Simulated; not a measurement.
**CH5GaSeSi: molecular dynamics (part 1 of 4)**

- system: CH5GaSeSi
- method: RKS B3LYP/def2-SVP

It belongs to a series of runs on one base structure; here: dynamics from the highest image of the converged band. Figures and captions count atoms from 1; the log counts them from 0 in places.

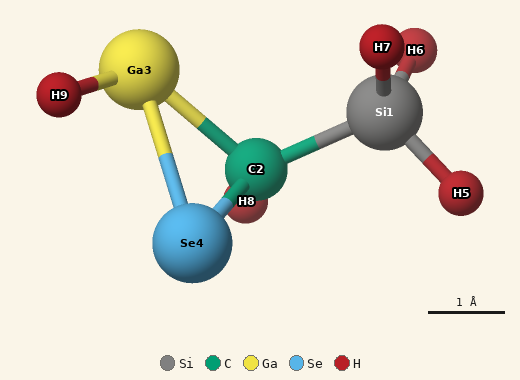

Figure 1. The starting structure (ball-and-stick view, seen at a tilt; atoms are numbered from 1 in the order of the input). Sticks mark near contacts. Bond lengths as drawn: C–Ga 2.06 Å, C–H 1.10 Å, C–Se 1.91 Å, C–Si 1.89 Å, Ga–H 1.59 Å, Ga–Se 2.65 Å and H–Si 1.49 Å.

The input:
```yaml
crystal:
  periodic: [false, false, false]
  atoms:
    - { symbol: Si, position_ang: [-0.222149, 1.153019, -0.753082] }
    - { symbol: C, position_ang: [-0.410051, -0.593193, -0.057696] }
    - { symbol: Ga, position_ang: [0.222021, -0.77689, 1.898618] }
    - { symbol: Se, position_ang: [0.946758, -1.89391, -0.395258] }
    - { symbol: H, position_ang: [-0.269613, 1.121647, -2.244182] }
    - { symbol: H, position_ang: [-1.331847, 2.020202, -0.251873] }
    - { symbol: H, position_ang: [1.082866, 1.729686, -0.320317] }
    - { symbol: H, position_ang: [-1.438703, -0.983199, -0.085246] }
    - { symbol: H, position_ang: [1.420718, -1.77736, 2.209035] }
basis:
  gaussian: { orbitals: def2-SVP }
hamiltonian:
  xc: b3lyp
md:
  timestep: 0.5
  n_steps: 200
  ensemble: nve
  temperature: 100.0
  initial_velocities: maxwell_boltzmann
  seed: 11292
```

Command:
```bash
dft run input.yaml --threads 2 --pin off --max-ram 3072MiB --backend cpu --events-out ev --progress --plain --runs-dir out
```

Log:
```
Engine: dft, x86_64-unknown-linux-gnu
Functional definition: B3LYP
  parameter a0 = 0.2
  parameter ax = 0.72
  parameter ac = 0.81
  exchange = (1 - a0 - ax)*slater_x + ax*b88_x + a0*exact_x
  correlation = (1 - ac)*vwn_rpa_c + ac*lyp_c
1278 factors; integrals over basis functions are off by at most 3.9e-4 eV
mean field evaluation 1: about -126700.9729 eV, gradient 5.0e1 eV
mean field evaluation 2: about -126669.4792 eV, gradient 1.0e2 eV
mean field evaluation 4: about -126706.7237 eV, gradient 1.6e1 eV
mean field evaluation 8: about -126707.5517 eV, gradient 3.2e-1 eV
mean field evaluation 16: about -126707.5521 eV, gradient 3.7e-5 eV
mean field -126707.55206525 eV, -4656.4166529344 hartree, gradient 3.7e-5 eV, S^2 0.000000; 0 other end points of the search recorded, 0 dependent functions left out
the calculation of the forces begins
reference -126707.55233250 eV, -4656.4166627558 hartree; 45, 45 occupied and 76, 76 virtual orbitals, 1278 factors
md step     0: t =     0.00 fs  T =   100.0 K  F+E_penalty+E_count = -126707.55206525 eV  E_kin = 0.090482 eV  conserved = -126707.46158325 eV  (28 SCF iters)
these checks for a lower state are left out or cut short: starts, cluster_reference, orbital_swaps, neighbouring_geometries, increment
1278 factors; integrals over basis functions are off by at most 3.9e-4 eV
mean field -126707.55120168 eV, -4656.4166211989 hartree, gradient 1.9e-5 eV, S^2 0.000000; 0 other end points of the search recorded, 0 dependent functions left out
the calculation of the forces begins
reference -126707.55146878 eV, -4656.4166310144 hartree; 45, 45 occupied and 76, 76 virtual orbitals, 1278 factors
md step     1: t =     0.50 fs  T =    99.1 K  F+E_penalty+E_count = -126707.55120168 eV  E_kin = 0.089625 eV  conserved = -126707.46157636 eV  (27 SCF iters)
[... from here on the SCF iterations and repeated set-up lines of each step are left out, up to the last step ...]
md step     2: t =     1.00 fs  T =    96.3 K  F+E_penalty+E_count = -126707.54870165 eV  E_kin = 0.087145 eV  conserved = -126707.46155626 eV  (27 SCF iters)
md step     3: t =     1.50 fs  T =    92.1 K  F+E_penalty+E_count = -126707.54488303 eV  E_kin = 0.083357 eV  conserved = -126707.46152649 eV  (27 SCF iters)
md step     4: t =     2.00 fs  T =    87.0 K  F+E_penalty+E_count = -126707.54021743 eV  E_kin = 0.078725 eV  conserved = -126707.46149235 eV  (27 SCF iters)
md step     5: t =     2.50 fs  T =    81.5 K  F+E_penalty+E_count = -126707.53524393 eV  E_kin = 0.073784 eV  conserved = -126707.46146014 eV  (27 SCF iters)
md step     6: t =     3.00 fs  T =    76.3 K  F+E_penalty+E_count = -126707.53046950 eV  E_kin = 0.069034 eV  conserved = -126707.46143584 eV  (27 SCF iters)
md step     7: t =     3.50 fs  T =    71.7 K  F+E_penalty+E_count = -126707.52627860 eV  E_kin = 0.064855 eV  conserved = -126707.46142315 eV  (27 SCF iters)
md step     8: t =     4.00 fs  T =    67.9 K  F+E_penalty+E_count = -126707.52287368 eV  E_kin = 0.061451 eV  conserved = -126707.46142316 eV  (27 SCF iters)
md step     9: t =     4.50 fs  T =    65.0 K  F+E_penalty+E_count = -126707.52025776 eV  E_kin = 0.058824 eV  conserved = -126707.46143417 eV  (26 SCF iters)
md step    10: t =     5.00 fs  T =    62.8 K  F+E_penalty+E_count = -126707.51826042 eV  E_kin = 0.056808 eV  conserved = -126707.46145233 eV  (25 SCF iters)
md step    11: t =     5.50 fs  T =    60.9 K  F+E_penalty+E_count = -126707.51659737 eV  E_kin = 0.055125 eV  conserved = -126707.46147287 eV  (27 SCF iters)
md step    12: t =     6.00 fs  T =    59.1 K  F+E_penalty+E_count = -126707.51494603 eV  E_kin = 0.053455 eV  conserved = -126707.46149093 eV  (27 SCF iters)
md step    13: t =     6.50 fs  T =    56.9 K  F+E_penalty+E_count = -126707.51301980 eV  E_kin = 0.051517 eV  conserved = -126707.46150298 eV  (26 SCF iters)
md step    14: t =     7.00 fs  T =    54.3 K  F+E_penalty+E_count = -126707.51062469 eV  E_kin = 0.049118 eV  conserved = -126707.46150707 eV  (26 SCF iters)
md step    15: t =     7.50 fs  T =    51.0 K  F+E_penalty+E_count = -126707.50769139 eV  E_kin = 0.046188 eV  conserved = -126707.46150289 eV  (27 SCF iters)
md step    16: t =     8.00 fs  T =    47.3 K  F+E_penalty+E_count = -126707.50428122 eV  E_kin = 0.042790 eV  conserved = -126707.46149150 eV  (26 SCF iters)
md step    17: t =     8.50 fs  T =    43.2 K  F+E_penalty+E_count = -126707.50057087 eV  E_kin = 0.039095 eV  conserved = -126707.46147545 eV  (27 SCF iters)
md step    18: t =     9.00 fs  T =    39.1 K  F+E_penalty+E_count = -126707.49681962 eV  E_kin = 0.035364 eV  conserved = -126707.46145585 eV  (27 SCF iters)
md step    19: t =     9.50 fs  T =    35.3 K  F+E_penalty+E_count = -126707.49333533 eV  E_kin = 0.031899 eV  conserved = -126707.46143607 eV  (27 SCF iters)
md step    20: t =    10.00 fs  T =    32.1 K  F+E_penalty+E_count = -126707.49043146 eV  E_kin = 0.029013 eV  conserved = -126707.46141833 eV  (29 SCF iters)
md step    21: t =    10.50 fs  T =    29.8 K  F+E_penalty+E_count = -126707.48839033 eV  E_kin = 0.026986 eV  conserved = -126707.46140480 eV  (25 SCF iters)
md step    22: t =    11.00 fs  T =    28.8 K  F+E_penalty+E_count = -126707.48742951 eV  E_kin = 0.026031 eV  conserved = -126707.46139829 eV  (26 SCF iters)
md step    23: t =    11.50 fs  T =    29.0 K  F+E_penalty+E_count = -126707.48766812 eV  E_kin = 0.026270 eV  conserved = -126707.46139806 eV  (25 SCF iters)
md step    24: t =    12.00 fs  T =    30.6 K  F+E_penalty+E_count = -126707.48911013 eV  E_kin = 0.027704 eV  conserved = -126707.46140616 eV  (26 SCF iters)
md step    25: t =    12.50 fs  T =    33.4 K  F+E_penalty+E_count = -126707.49162632 eV  E_kin = 0.030204 eV  conserved = -126707.46142251 eV  (25 SCF iters)
md step    26: t =    13.00 fs  T =    37.0 K  F+E_penalty+E_count = -126707.49495692 eV  E_kin = 0.033511 eV  conserved = -126707.46144598 eV  (25 SCF iters)
md step    27: t =    13.50 fs  T =    41.2 K  F+E_penalty+E_count = -126707.49873190 eV  E_kin = 0.037258 eV  conserved = -126707.46147364 eV  (26 SCF iters)
md step    28: t =    14.00 fs  T =    45.3 K  F+E_penalty+E_count = -126707.50251417 eV  E_kin = 0.041013 eV  conserved = -126707.46150114 eV  (26 SCF iters)
md step    29: t =    14.50 fs  T =    49.0 K  F+E_penalty+E_count = -126707.50586353 eV  E_kin = 0.044338 eV  conserved = -126707.46152504 eV  (25 SCF iters)
md step    30: t =    15.00 fs  T =    51.8 K  F+E_penalty+E_count = -126707.50840590 eV  E_kin = 0.046865 eV  conserved = -126707.46154044 eV  (26 SCF iters)
md step    31: t =    15.50 fs  T =    53.4 K  F+E_penalty+E_count = -126707.50990332 eV  E_kin = 0.048359 eV  conserved = -126707.46154426 eV  (26 SCF iters)
md step    32: t =    16.00 fs  T =    53.9 K  F+E_penalty+E_count = -126707.51029953 eV  E_kin = 0.048765 eV  conserved = -126707.46153458 eV  (26 SCF iters)
md step    33: t =    16.50 fs  T =    53.3 K  F+E_penalty+E_count = -126707.50973679 eV  E_kin = 0.048221 eV  conserved = -126707.46151536 eV  (26 SCF iters)
md step    34: t =    17.00 fs  T =    52.0 K  F+E_penalty+E_count = -126707.50852075 eV  E_kin = 0.047031 eV  conserved = -126707.46148962 eV  (26 SCF iters)
md step    35: t =    17.50 fs  T =    50.4 K  F+E_penalty+E_count = -126707.50705911 eV  E_kin = 0.045596 eV  conserved = -126707.46146303 eV  (26 SCF iters)
md step    36: t =    18.00 fs  T =    49.0 K  F+E_penalty+E_count = -126707.50577087 eV  E_kin = 0.044329 eV  conserved = -126707.46144165 eV  (26 SCF iters)
md step    37: t =    18.50 fs  T =    48.1 K  F+E_penalty+E_count = -126707.50499301 eV  E_kin = 0.043563 eV  conserved = -126707.46143013 eV  (25 SCF iters)
md step    38: t =    19.00 fs  T =    48.0 K  F+E_penalty+E_count = -126707.50490684 eV  E_kin = 0.043476 eV  conserved = -126707.46143076 eV  (26 SCF iters)
md step    39: t =    19.50 fs  T =    48.7 K  F+E_penalty+E_count = -126707.50550177 eV  E_kin = 0.044059 eV  conserved = -126707.46144302 eV  (25 SCF iters)
md step    40: t =    20.00 fs  T =    49.9 K  F+E_penalty+E_count = -126707.50658478 eV  E_kin = 0.045121 eV  conserved = -126707.46146352 eV  (25 SCF iters)
md step    41: t =    20.50 fs  T =    51.2 K  F+E_penalty+E_count = -126707.50783302 eV  E_kin = 0.046346 eV  conserved = -126707.46148695 eV  (25 SCF iters)
md step    42: t =    21.00 fs  T =    52.4 K  F+E_penalty+E_count = -126707.50887536 eV  E_kin = 0.047368 eV  conserved = -126707.46150784 eV  (26 SCF iters)
md step    43: t =    21.50 fs  T =    52.9 K  F+E_penalty+E_count = -126707.50938052 eV  E_kin = 0.047859 eV  conserved = -126707.46152119 eV  (29 SCF iters)
md step    44: t =    22.00 fs  T =    52.6 K  F+E_penalty+E_count = -126707.50913292 eV  E_kin = 0.047609 eV  conserved = -126707.46152420 eV  (26 SCF iters)
md step    45: t =    22.50 fs  T =    51.5 K  F+E_penalty+E_count = -126707.50807770 eV  E_kin = 0.046561 eV  conserved = -126707.46151668 eV  (25 SCF iters)
md step    46: t =    23.00 fs  T =    49.5 K  F+E_penalty+E_count = -126707.50632783 eV  E_kin = 0.044828 eV  conserved = -126707.46150028 eV  (25 SCF iters)
md step    47: t =    23.50 fs  T =    47.1 K  F+E_penalty+E_count = -126707.50413791 eV  E_kin = 0.042659 eV  conserved = -126707.46147893 eV  (26 SCF iters)
md step    48: t =    24.00 fs  T =    44.6 K  F+E_penalty+E_count = -126707.50185025 eV  E_kin = 0.040395 eV  conserved = -126707.46145557 eV  (26 SCF iters)
md step    49: t =    24.50 fs  T =    42.4 K  F+E_penalty+E_count = -126707.49983604 eV  E_kin = 0.038402 eV  conserved = -126707.46143401 eV  (25 SCF iters)
md step    50: t =    25.00 fs  T =    40.9 K  F+E_penalty+E_count = -126707.49843668 eV  E_kin = 0.037020 eV  conserved = -126707.46141717 eV  (25 SCF iters)
md step    51: t =    25.50 fs  T =    40.4 K  F+E_penalty+E_count = -126707.49791966 eV  E_kin = 0.036513 eV  conserved = -126707.46140667 eV  (25 SCF iters)
md step    52: t =    26.00 fs  T =    40.9 K  F+E_penalty+E_count = -126707.49845219 eV  E_kin = 0.037049 eV  conserved = -126707.46140318 eV  (25 SCF iters)
md step    53: t =    26.50 fs  T =    42.8 K  F+E_penalty+E_count = -126707.50009012 eV  E_kin = 0.038683 eV  conserved = -126707.46140666 eV  (25 SCF iters)
md step    54: t =    27.00 fs  T =    45.7 K  F+E_penalty+E_count = -126707.50277921 eV  E_kin = 0.041363 eV  conserved = -126707.46141644 eV  (26 SCF iters)
md step    55: t =    27.50 fs  T =    49.7 K  F+E_penalty+E_count = -126707.50636628 eV  E_kin = 0.044934 eV  conserved = -126707.46143252 eV  (26 SCF iters)
md step    56: t =    28.00 fs  T =    54.3 K  F+E_penalty+E_count = -126707.51061247 eV  E_kin = 0.049161 eV  conserved = -126707.46145120 eV  (25 SCF iters)
md step    57: t =    28.50 fs  T =    59.4 K  F+E_penalty+E_count = -126707.51522443 eV  E_kin = 0.053753 eV  conserved = -126707.46147151 eV  (26 SCF iters)
md step    58: t =    29.00 fs  T =    64.5 K  F+E_penalty+E_count = -126707.51988219 eV  E_kin = 0.058392 eV  conserved = -126707.46149024 eV  (26 SCF iters)
md step    59: t =    29.50 fs  T =    69.4 K  F+E_penalty+E_count = -126707.52428340 eV  E_kin = 0.062777 eV  conserved = -126707.46150606 eV  (25 SCF iters)
md step    60: t =    30.00 fs  T =    73.7 K  F+E_penalty+E_count = -126707.52818347 eV  E_kin = 0.066668 eV  conserved = -126707.46151549 eV  (27 SCF iters)
md step    61: t =    30.50 fs  T =    77.3 K  F+E_penalty+E_count = -126707.53144072 eV  E_kin = 0.069924 eV  conserved = -126707.46151643 eV  (27 SCF iters)
md step    62: t =    31.00 fs  T =    80.2 K  F+E_penalty+E_count = -126707.53404740 eV  E_kin = 0.072539 eV  conserved = -126707.46150819 eV  (27 SCF iters)
md step    63: t =    31.50 fs  T =    82.5 K  F+E_penalty+E_count = -126707.53614091 eV  E_kin = 0.074649 eV  conserved = -126707.46149164 eV  (27 SCF iters)
md step    64: t =    32.00 fs  T =    84.6 K  F+E_penalty+E_count = -126707.53798818 eV  E_kin = 0.076518 eV  conserved = -126707.46146979 eV  (27 SCF iters)
md step    65: t =    32.50 fs  T =    86.7 K  F+E_penalty+E_count = -126707.53994002 eV  E_kin = 0.078493 eV  conserved = -126707.46144710 eV  (27 SCF iters)
md step    66: t =    33.00 fs  T =    89.4 K  F+E_penalty+E_count = -126707.54236092 eV  E_kin = 0.080933 eV  conserved = -126707.46142813 eV  (29 SCF iters)
md step    67: t =    33.50 fs  T =    93.0 K  F+E_penalty+E_count = -126707.54554995 eV  E_kin = 0.084132 eV  conserved = -126707.46141780 eV  (27 SCF iters)
md step    68: t =    34.00 fs  T =    97.5 K  F+E_penalty+E_count = -126707.54966689 eV  E_kin = 0.088248 eV  conserved = -126707.46141924 eV  (27 SCF iters)
md step    69: t =    34.50 fs  T =   103.1 K  F+E_penalty+E_count = -126707.55468588 eV  E_kin = 0.093254 eV  conserved = -126707.46143226 eV  (27 SCF iters)
md step    70: t =    35.00 fs  T =   109.3 K  F+E_penalty+E_count = -126707.56039207 eV  E_kin = 0.098938 eV  conserved = -126707.46145445 eV  (26 SCF iters)
md step    71: t =    35.50 fs  T =   116.0 K  F+E_penalty+E_count = -126707.56642204 eV  E_kin = 0.104940 eV  conserved = -126707.46148190 eV  (27 SCF iters)
md step    72: t =    36.00 fs  T =   122.5 K  F+E_penalty+E_count = -126707.57233777 eV  E_kin = 0.110830 eV  conserved = -126707.46150773 eV  (27 SCF iters)
md step    73: t =    36.50 fs  T =   128.4 K  F+E_penalty+E_count = -126707.57772428 eV  E_kin = 0.116198 eV  conserved = -126707.46152627 eV  (27 SCF iters)
md step    74: t =    37.00 fs  T =   133.4 K  F+E_penalty+E_count = -126707.58227949 eV  E_kin = 0.120746 eV  conserved = -126707.46153328 eV  (26 SCF iters)
md step    75: t =    37.50 fs  T =   137.4 K  F+E_penalty+E_count = -126707.58588146 eV  E_kin = 0.124354 eV  conserved = -126707.46152700 eV  (26 SCF iters)
md step    76: t =    38.00 fs  T =   140.5 K  F+E_penalty+E_count = -126707.58861837 eV  E_kin = 0.127110 eV  conserved = -126707.46150807 eV  (26 SCF iters)
md step    77: t =    38.50 fs  T =   142.9 K  F+E_penalty+E_count = -126707.59077982 eV  E_kin = 0.129300 eV  conserved = -126707.46147993 eV  (26 SCF iters)
md step    78: t =    39.00 fs  T =   145.2 K  F+E_penalty+E_count = -126707.59281080 eV  E_kin = 0.131365 eV  conserved = -126707.46144557 eV  (27 SCF iters)
md step    79: t =    39.50 fs  T =   147.9 K  F+E_penalty+E_count = -126707.59524908 eV  E_kin = 0.133839 eV  conserved = -126707.46141034 eV  (27 SCF iters)
md step    80: t =    40.00 fs  T =   151.7 K  F+E_penalty+E_count = -126707.59864788 eV  E_kin = 0.137269 eV  conserved = -126707.46137859 eV  (27 SCF iters)
md step    81: t =    40.50 fs  T =   157.1 K  F+E_penalty+E_count = -126707.60350709 eV  E_kin = 0.142153 eV  conserved = -126707.46135369 eV  (27 SCF iters)
md step    82: t =    41.00 fs  T =   164.5 K  F+E_penalty+E_count = -126707.61022021 eV  E_kin = 0.148883 eV  conserved = -126707.46133746 eV  (27 SCF iters)
md step    83: t =    41.50 fs  T =   174.3 K  F+E_penalty+E_count = -126707.61904510 eV  E_kin = 0.157715 eV  conserved = -126707.46132988 eV  (27 SCF iters)
md step    84: t =    42.00 fs  T =   186.5 K  F+E_penalty+E_count = -126707.63010217 eV  E_kin = 0.168772 eV  conserved = -126707.46133000 eV  (29 SCF iters)
md step    85: t =    42.50 fs  T =   201.2 K  F+E_penalty+E_count = -126707.64339467 eV  E_kin = 0.182060 eV  conserved = -126707.46133470 eV  (29 SCF iters)
md step    86: t =    43.00 fs  T =   218.3 K  F+E_penalty+E_count = -126707.65885076 eV  E_kin = 0.197510 eV  conserved = -126707.46134115 eV  (29 SCF iters)
md step    87: t =    43.50 fs  T =   237.6 K  F+E_penalty+E_count = -126707.67637220 eV  E_kin = 0.215026 eV  conserved = -126707.46134633 eV  (29 SCF iters)
md step    88: t =    44.00 fs  T =   259.2 K  F+E_penalty+E_count = -126707.69588290 eV  E_kin = 0.234536 eV  conserved = -126707.46134719 eV  (29 SCF iters)
md step    89: t =    44.50 fs  T =   283.0 K  F+E_penalty+E_count = -126707.71737092 eV  E_kin = 0.256027 eV  conserved = -126707.46134391 eV  (29 SCF iters)
md step    90: t =    45.00 fs  T =   309.0 K  F+E_penalty+E_count = -126707.74090618 eV  E_kin = 0.279570 eV  conserved = -126707.46133619 eV  (29 SCF iters)
md step    91: t =    45.50 fs  T =   337.4 K  F+E_penalty+E_count = -126707.76664203 eV  E_kin = 0.305315 eV  conserved = -126707.46132676 eV  (27 SCF iters)
md step    92: t =    46.00 fs  T =   368.5 K  F+E_penalty+E_count = -126707.79478184 eV  E_kin = 0.333461 eV  conserved = -126707.46132047 eV  (27 SCF iters)
md step    93: t =    46.50 fs  T =   402.5 K  F+E_penalty+E_count = -126707.82550802 eV  E_kin = 0.364181 eV  conserved = -126707.46132659 eV  (27 SCF iters)
md step    94: t =    47.00 fs  T =   439.3 K  F+E_penalty+E_count = -126707.85885641 eV  E_kin = 0.397497 eV  conserved = -126707.46135954 eV  (27 SCF iters)
md step    95: t =    47.50 fs  T =   478.6 K  F+E_penalty+E_count = -126707.89452269 eV  E_kin = 0.433085 eV  conserved = -126707.46143775 eV  (27 SCF iters)
md step    96: t =    48.00 fs  T =   519.5 K  F+E_penalty+E_count = -126707.93160024 eV  E_kin = 0.470013 eV  conserved = -126707.46158678 eV  (27 SCF iters)
md step    97: t =    48.50 fs  T =   559.7 K  F+E_penalty+E_count = -126707.96824818 eV  E_kin = 0.506416 eV  conserved = -126707.46183213 eV  (27 SCF iters)
md step    98: t =    49.00 fs  T =   595.9 K  F+E_penalty+E_count = -126708.00136320 eV  E_kin = 0.539170 eV  conserved = -126707.46219319 eV  (27 SCF iters)
md step    99: t =    49.50 fs  T =   623.0 K  F+E_penalty+E_count = -126708.02637580 eV  E_kin = 0.563712 eV  conserved = -126707.46266404 eV  (27 SCF iters)
md step   100: t =    50.00 fs  T =   634.6 K  F+E_penalty+E_count = -126708.03742726 eV  E_kin = 0.574240 eV  conserved = -126707.46318695 eV  (27 SCF iters)
md step   101: t =    50.50 fs  T =   624.1 K  F+E_penalty+E_count = -126708.02830143 eV  E_kin = 0.564670 eV  conserved = -126707.46363188 eV  (27 SCF iters)
md step   102: t =    51.00 fs  T =   586.5 K  F+E_penalty+E_count = -126707.99442338 eV  E_kin = 0.530638 eV  conserved = -126707.46378579 eV  (27 SCF iters)
md step   103: t =    51.50 fs  T =   522.2 K  F+E_penalty+E_count = -126707.93591783 eV  E_kin = 0.472499 eV  conserved = -126707.46341868 eV  (27 SCF iters)
md step   104: t =    52.00 fs  T =   440.2 K  F+E_penalty+E_count = -126707.86072185 eV  E_kin = 0.398283 eV  conserved = -126707.46243904 eV  (27 SCF iters)
md step   105: t =    52.50 fs  T =   358.5 K  F+E_penalty+E_count = -126707.78546811 eV  E_kin = 0.324384 eV  conserved = -126707.46108386 eV  (26 SCF iters)
```

Cost: the B3LYP/def2-SVP dynamics run behind this (9 atoms in its input) took 16 min of wall time on 2 threads of Intel Xeon Platinum 8375C (Ice Lake), with a peak memory of 0.36 GiB. The host was shared, so the time is rough. The program was a development build.
